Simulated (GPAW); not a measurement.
# ScCu: crystal density minus free atoms

ScCu, cubic, space group Pm3̄m (No. 221), with a = 3.262 Å. The map shows the electron density less that of free, spherical, neutral atoms set at the same places, in a plane through a Cu atom and its nearest Sc neighbour. It comes from a PBE density from GPAW (a 450 eV cutoff and 7 × 7 × 7 k-points). The cell and the atoms were relaxed with PBE first. Orange marks more electrons than in the free atoms, purple fewer; grey discs hide the 0.65 Å about each nucleus in or near the plane.

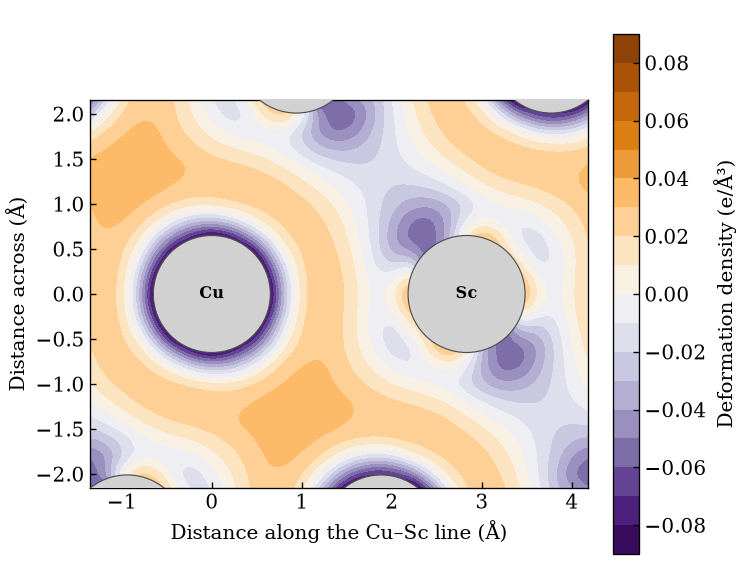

Cu and Sc are 2.83 Å apart. Halfway between them the deformation density is 0.024 e/Å³. There is no strong ridge between the nuclei, as is usual for metals, whose bonding electrons are spread over the whole crystal. Summed over the region nearest to each atom, the charges are Cu −0.09 e and Sc +0.09 e (positive: electrons lost). The run says nothing on whether this crystal structure is the stable one.

Values given without a source come from calculations.

Measured cost: 4.8 s on 4 MPI ranks of Arm Neoverse V2, shared host (GPAW, SCF and density, PBE, ScCu, 2 atoms, k-mesh 7×7×7, cutoff 450 eV).
